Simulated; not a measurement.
## Run report: CdSnAs2, Wannier-function calculation

- system: CdSnAs2 (R3m, 4 atoms in the cell)
- method: DFT, PBE, plane waves, PAW, no spin polarisation

The structure was built on a prototype by a generator; it need not be a known phase. The geometry comes from this level: r2SCAN. It belongs to a series of runs on one base structure; here: no frozen window.

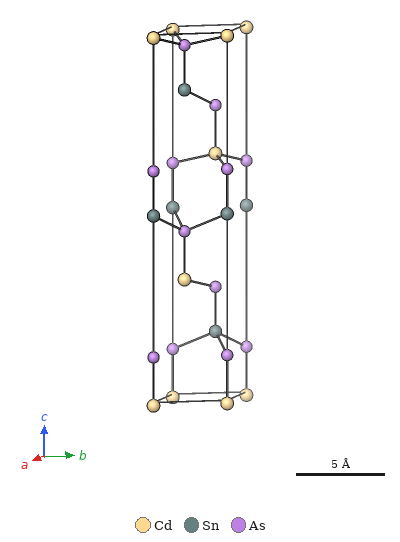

The structure (ball-and-stick view of the cell 3 times as large as that of the calculation, set on its symmetry axes, seen slightly off an axis). An atom can appear more than once, as a periodic image. Near neighbours in the periodic cell (some may lie outside the picture): Cd has 4 As at 2.58 to 2.77 Å; Sn has 4 As at 2.56 to 2.73 Å; As has 3 Cd at 2.58 Å and 1 Sn at 2.56 Å; As has 1 Cd at 2.77 Å and 3 Sn at 2.73 Å.

Input file:
```yaml
crystal:
  lattice:
    - [2.1721968561, 1.2541184396, 7.0124901273]
    - [-2.1721968561, 1.2541184396, 7.0124901273]
    - [0.0, -2.5082368792, 7.0124901273]
  atoms:
    - { symbol: Cd, position: [1.0087300937, 0.0087300937, 0.0087300937] }
    - { symbol: Sn, position: [0.4927408479, 0.4927408479, 0.4927408479] }
    - { symbol: As, position: [0.3712437297, 0.3712437297, 0.3712437297] }
    - { symbol: As, position: [0.8772853287, 0.8772853287, 0.8772853287] }
kpoints:
  mp_grid: { grid: [6, 6, 6] }
  band_path:
    path:
      - [[0.0, 0.0, 0.0], [-0.5, -0.5, -0.5], [-0.5, -0.1879893237311, -0.8120106762689]]
      - [[-0.1879893237311, 0.1879893237311, -0.5], [7.528115564128e-17, 3.994165918058e-17, -0.5], [0.0, 0.0, 0.0], [6.137825012293e-17, 0.3439946618655, -0.3439946618655]]
      - [[-0.3439946618655, 7.988331836115e-17, -0.6560053381345], [-0.5, 9.204325439739e-18, -0.5], [0.0, 0.0, 0.0]]
    npoints: 10
hamiltonian:
  xc: pbe
scf:
  occupations: { method: fermi_dirac, width: 0.02 }
  n_extra_bands: 11
output:
  forces: false
  stress: false
  eigenvalues: true
  wannier:
    kmesh: [4, 4, 4]
    projections: [{ species: Cd, l: d, shell: 4 }, { species: As, l: p, shell: 4 }]
    minimise: true
    write_hr: true
    conv_tol: 1.0e-08
    max_iter: 1000
    disentanglement: { window: [-12.73, 14.99] }
```

File wannier.win:
```
! dft wannier90 interface
! projections by site (counted from 0) and shell: 0 4D, 2 4P, 3 4P
! states of the run's bands (counted from 1): 1-40
num_bands = 40
num_wann  = 11
num_iter  = 2000
conv_tol = 1e-8
conv_window = 5
dis_win_min = -12.73
dis_win_max = 14.99
dis_num_iter = 10000
guiding_centres = true
ws_search_size = 3 2 2
write_hr = true

begin unit_cell_cart
Ang
          2.1721968560981       1.2541184396010967             7.0124901273
         -2.1721968560981       1.2541184396010967             7.0124901273
                      0.0      -2.5082368792021934             7.0124901273
end unit_cell_cart

begin atoms_frac
Cd              1.0087300937             0.0087300937             0.0087300937
Sn              0.4927408479             0.4927408479             0.4927408479
As              0.3712437297             0.3712437297             0.3712437297
As              0.8772853287             0.8772853287             0.8772853287
end atoms_frac

mp_grid = 4 4 4
```

Machine: 4 threads of Arm Neoverse V2, 24 GiB of memory available, shared host.

Launch command:
```bash
dft run input.yaml --threads 4 --pin off --max-ram 3686MiB --backend cpu --events-out ev --progress --plain --runs-dir out
```

Output:
```
basis.fft_grid_basis auto: the FFT boxes are laid along the combinations [[1, 0, -1], [0, 1, -1], [0, 0, 1]] of the cell's own vectors, 4.344, 4.344 and 7.448 Å long. The dense box has 30×30×50 points. Along the cell's own vectors, as sized, it would have 50×50×50, 2.78 times as many. Of the 6 symmetry operations that the crystal satisfies within crystal.symmetry.tolerance (time reversal apart; of a slab, those that keep its plane) the dense box along the cell's own vectors carries 6, and the one as laid loses 4 of those. basis.fft_grid_basis: typed keeps the cell's own vectors: state it where this run's energies or levels are differenced outside the engine with another run's, or held beside a run that keeps those vectors.
scf.n_extra_bands = 11 over 32 filled bands (N_el = 64.0): the run solves 43 bands
Engine: dft, aarch64-unknown-linux-gnu
Pseudopotentials: kind: paw
Pseudopotential: Cd, paw, valence charge 20, recommended cutoff 420 eV (normal), Cd.paw
Pseudopotential: Sn, paw, valence charge 14, recommended cutoff 420 eV (normal), Sn.paw
Pseudopotential: As, paw, valence charge 15, recommended cutoff 420 eV (normal), As.paw
Functional definition: PBE
  parameter kappa = 0.804
  parameter beta = 0.06672455060314922
  exchange = pbe_x(kappa = kappa, mu = beta*pi^2/3)
  correlation = pbe_c(beta = beta)
Crystal: 4 atoms, lattice volume = 114.620 Å³
Basis set: ecut = 420 eV, 2255 PW (Γ), FFT grids on a1−a3, a2−a3, a3
Bands: 43, of which v1, the nominal top of the filled ones, is band 32 counted from 1 (31 counted from 0)
Symmetry: 6 space group operations
Space group: R3m (ITA 160), of the structure as read, at distance tolerance 4.9e-5 Å
k-points: 32 of 216 (time reversal used)
Non-local potential: Cd, projectors of the file, l = 0: 3, l = 1: 2, l = 2: 2, l = 3: 1
Non-local potential: Sn, projectors of the file, l = 0: 2, l = 1: 2, l = 2: 2, l = 3: 2
Non-local potential: As, projectors of the file, l = 0: 2, l = 1: 2, l = 2: 3, l = 3: 1
PAW form: soft (Blöchl's): semilocal exchange-correlation on the pseudo side does not see the compensation charge
PAW one-centre angular grid: Cd, 590 points (default); XC on 64 Gauss nodes
PAW one-centre angular grid: Sn, 590 points (default); XC on 64 Gauss nodes
PAW one-centre angular grid: As, 590 points (default); XC on 64 Gauss nodes
Initial density: superposition of atomic densities (neutral atoms: chi_scale 0, normalization atom), corrected by the library's trained network
Initial wavefunctions: pseudopotential atomic-orbital guess
Functional: x = pbe(κ = 0.804, μ = 0.2195149727645171), c = pbe(β = 0.06672455060314922)
SCF iter   1: F=—  HF=-23991.244035 eV  |F-HF|=—  |Δ(HF+E_count)|=         —  Δρ=1.81e-3  dr2=2.35e-2  ethr=1.77e-3  ⟨swp⟩=6.7  Hψ=5725  notcnv=0  defer=28
preconditioner: auto → LDOS  [metal: Δε(μ)=0.022 eV  Ē_g=16.000 eV  σ=0.020 eV  W_gap=0.26  n_scr=28 (ndim 8)  ℏωp=20.8 eV  f_vac=0.135  D(μ)=0.78/eV (n_scr^D=2)  β→1.0]
SCF iter   2: F=—  HF=-23991.240698 eV  |F-HF|=—  |Δ(HF+E_count)|=   3.34e-3  Δρ=1.29e-3  dr2=6.41e-3  ethr=3.67e-5  ⟨swp⟩=3.0  Hψ=2603  notcnv=0  defer=147
SCF iter   3: F=—  HF=-23991.239397 eV  |F-HF|=—  |Δ(HF+E_count)|=   1.30e-3  Δρ=4.58e-4  dr2=8.32e-4  ethr=1.00e-5  ⟨swp⟩=2.6  Hψ=2228  notcnv=0  defer=147
SCF iter   4: F=—  HF=-23991.239168 eV  |F-HF|=—  |Δ(HF+E_count)|=   2.29e-4  Δρ=8.15e-5  dr2=1.89e-5  ethr=1.30e-6  ⟨swp⟩=2.0  Hψ=2210  notcnv=0  defer=147
SCF iter   5: F=—  HF=-23991.239195 eV  |F-HF|=—  |Δ(HF+E_count)|=   2.61e-5  Δρ=2.25e-5  dr2=6.41e-7  ethr=2.96e-8  ⟨swp⟩=2.8  Hψ=1742  notcnv=0  defer=147
SCF iter   6: F=-23991.239195 eV  HF=-23991.239195 eV  |F-HF|=4.42e-9  |Δ(HF+E_count)|=   5.23e-7  Δρ=6.31e-6  dr2=4.72e-8  ethr=1.56e-10  ⟨swp⟩=9.1  Hψ=6063  notcnv=0
SCF 1 converged in 6 iterations: F = -23991.239195 eV  dr2 = 4.72e-8
  greatest PAW one-centre occupation: 1.000 electrons in one spin orbital (limit 2), on the Cd atom at site 0 (counted from 0), in its partial waves of l = 0
```

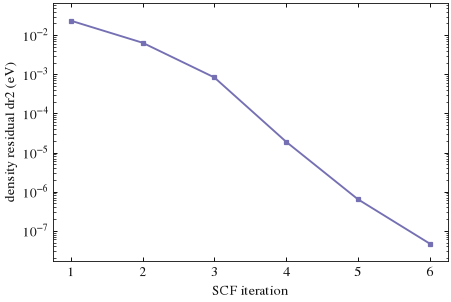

Convergence of the self-consistent field: density residual dr2 against the SCF iteration. The residual falls at every step.

```
NSCF: frozen V_eff on 73 k-points
NSCF: frozen V_eff on 16 k-points
the Wannier pass solved 16 of the 64 points of its mesh, and has the states at the others by symmetry: states obtained by the crystal's operations at points that were solved too leave a residual of 6.52e-13 eV (read by the count's bands and the next), within 1.11e-5 eV
NSCF: frozen V_eff on 16 k-points
the Wannier pass solved 16 of the 64 points of its mesh, and has the states at the others by symmetry: states obtained by the crystal's operations at points that were solved too leave a residual of 6.77e-13 eV (read by the count's bands and the next), within 1.11e-5 eV
SCF converged after 6 iterations
Free energy (F): -23991.239195 eV
Harris-Foulkes:  -23991.239195 eV  (|F-HF|=4.42e-9)
Internal energy: -23991.238102 eV  (E = F + TS)
E sigma→0 (E₀):  -23991.238649 eV
Entropy (-TS):   -0.001093 eV (-0.273 meV/atom)
Fermi energy:    8.213808 eV
--- Per-component energies (eV) ---
  E_band       = -1149.748793
  E_kinetic    = 897.118405
  E_local      = -9057.414077  (includes V_loc(G=0)·N_el)
  E_nonlocal   = -1340.618705
  E_hartree    = 4629.331293
  E_xc         = -716.879721
  E_vxc        = -475.180467  (∫ρ·V_xc dr)
  E_paw        = -11890.666643  (= ΣΔE_a)
  E_vpaw       = -432.324686  (= ΣTr[D̂ρ^β])
  E_aug_tail   = 0.000029  (compensation charges beyond the density's cutoff)
  E_ewald      = -6512.108683
  E_smearing   = -0.001093  (= −TS)
  E_closure    = 0.000000  (closes the sum)
  Σ components = -23991.239195   (vs F -23991.239195, Δ=0.00e0)
--- Band table (eV; the first three rows and the last of 32) ---
  k-point 0: bands = ["-94.0743", "-55.1536", "-55.1219", "-55.1219", "-27.5663", "-27.5663", "-27.5078", "-27.5078", "-27.4908", "-26.8066", "-26.7695", "-26.7695", "-26.6935", "-26.6935", "-13.7011", "-13.7011", "-13.6928", "-13.6503", "-13.6503", "-4.0441", "-2.7214", "-0.2879", "-0.2879", "0.0293", "0.0293", "0.1447", "1.8020", "6.4943", "6.4943", "6.8420", "7.8700", "8.4501", "8.4501", "9.4406", "10.7305", "10.7305", "11.8015", "13.4524", "13.4524", "14.4633", "15.3987", "17.0834", "17.1842"]
  k-point 1: bands = ["-94.0743", "-55.1536", "-55.1220", "-55.1219", "-27.5663", "-27.5662", "-27.5078", "-27.5078", "-27.4908", "-26.8065", "-26.7696", "-26.7695", "-26.6936", "-26.6935", "-13.7039", "-13.6977", "-13.6897", "-13.6519", "-13.6506", "-3.8404", "-2.6572", "-0.2547", "-0.2467", "-0.0036", "0.0284", "0.1988", "1.8016", "4.9582", "6.1757", "6.5613", "7.3516", "7.9786", "8.7116", "10.5051", "10.8742", "11.3936", "12.1666", "13.1065", "14.1581", "14.9145", "15.4978", "16.1808", "16.8751"]
  k-point 2: bands = ["-94.0743", "-55.1535", "-55.1221", "-55.1220", "-27.5663", "-27.5660", "-27.5078", "-27.5077", "-27.4907", "-26.8064", "-26.7697", "-26.7695", "-26.6938", "-26.6934", "-13.7088", "-13.6910", "-13.6843", "-13.6551", "-13.6512", "-3.3154", "-2.5653", "-0.1893", "-0.1677", "-0.0294", "0.0342", "0.2727", "1.5004", "4.3056", "4.9324", "5.6850", "6.2887", "7.2694", "9.1559", "10.9040", "11.4818", "12.4225", "12.7489", "13.4950", "14.5125", "15.2224", "15.4971", "16.0345", "16.8442"]
  k-point 31: bands = ["-94.0743", "-55.1535", "-55.1219", "-55.1219", "-27.5663", "-27.5663", "-27.5078", "-27.5078", "-27.4908", "-26.8066", "-26.7695", "-26.7695", "-26.6935", "-26.6935", "-13.7011", "-13.7011", "-13.6928", "-13.6502", "-13.6502", "-3.9055", "-2.9363", "-0.2887", "-0.2887", "-0.2194", "0.0293", "0.0293", "3.2348", "4.9992", "6.5816", "6.5816", "7.9449", "8.1641", "8.1641", "10.2070", "11.0852", "11.0852", "12.4177", "13.4045", "13.9251", "13.9251", "15.5065", "15.8707", "15.8707"]
Wannier search: line search 1 of at most 1000: gauge-dependent spread (as the search counts it) 13.3831546 Å², largest recent change 9.0e0 Å² and fall left 3.7e0 Å² against conv_tol 1.0e-8 Å², 0 stops escaped
WARN: [file] 96 periodic images of 94 elements of H(R) lie 4.88e-4 to 1.95e-3 Å beyond their element's nearest image, near the 9.77e-4 Å window within which an element is shared among its images; whether they share it moves the interpolated H(k) by 2.1e-3 eV (Frobenius norm, root mean square over the Brillouin zone); at the model's own mesh points H(k) does not change
```

Summary:

```json
{"quantity": "outcome", "value": "converged"}
{"quantity": "space group (tolerance 0.01 Å)", "value": "R3m (160)"}
{"quantity": "electrons treated", "value": "64"}
{"quantity": "free energy", "value": "−23991.2392 eV"}
{"quantity": "total spread of the Wannier functions", "value": "11.771 Å²"}
{"quantity": "Fermi energy", "value": "8.214 eV"}
{"quantity": "band gap", "value": "none (metallic)"}
{"quantity": "wall time", "value": "12 s (CPU time 45 s)"}
{"quantity": "peak memory", "value": "0.53 GiB"}
```

Remarks:

Settings chosen away from the usual ones: no frozen window.
